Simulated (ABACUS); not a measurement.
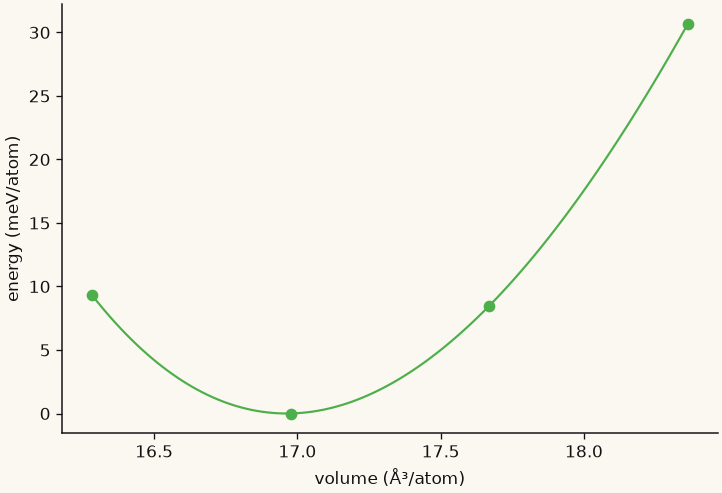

The plot gives the computed energy against volume for Ba₂Tl₅V₃O₁₂, space group R-3m (No. 166) (cell built by us, not taken from a database).

Cell as given: a = 7.842 Å, b = 7.842 Å, c = 7.842 Å, α = 65.41°, β = 65.41°, γ = 65.41°; 22 atoms.

Calculation (ABACUS 3.10.1): DFT in plane waves or numerical atomic orbitals with pseudopotentials, collinear spins; energies at scaled volumes of the given cell, shape and fractions fixed, counted from the fit's minimum, third-order Birch-Murnaghan fit. Level: r2SCAN, collinear spin.

- k mesh: 2×2×2
- occupations: Fermi–Dirac
- smearing width: 0.05 eV
- potentials: SG15 ONCV 1.2 PBE
- wave cutoff: 1361 eV
- density cutoff: 5442 eV
- program settings: basis DZP

Q: How stiff is the solid, and where is its volume at rest?

A: A third-order Birch–Murnaghan fit gives V0 = 16.96 Å³/atom, B0 = 101 GPa and B′ = 5.3.

Caveats: coarse k mesh; home made orbitals; spin-orbit coupling left out, heavy elements; shape and atomic fractions are frozen while scaling, which makes layered, chain and framework solids too stiff.

Cost: 5 timed runs behind this (r2SCAN equation of state; inputs of 22 atoms) took 4.4 to 23 min of wall time each (median 5.8 min), on 8 MPI ranks of AMD EPYC 7R43 (Zen 3). Launch command: `OMP_NUM_THREADS=1 mpirun -np 8 abacus > log`. The hosts were shared, so the times are rough.
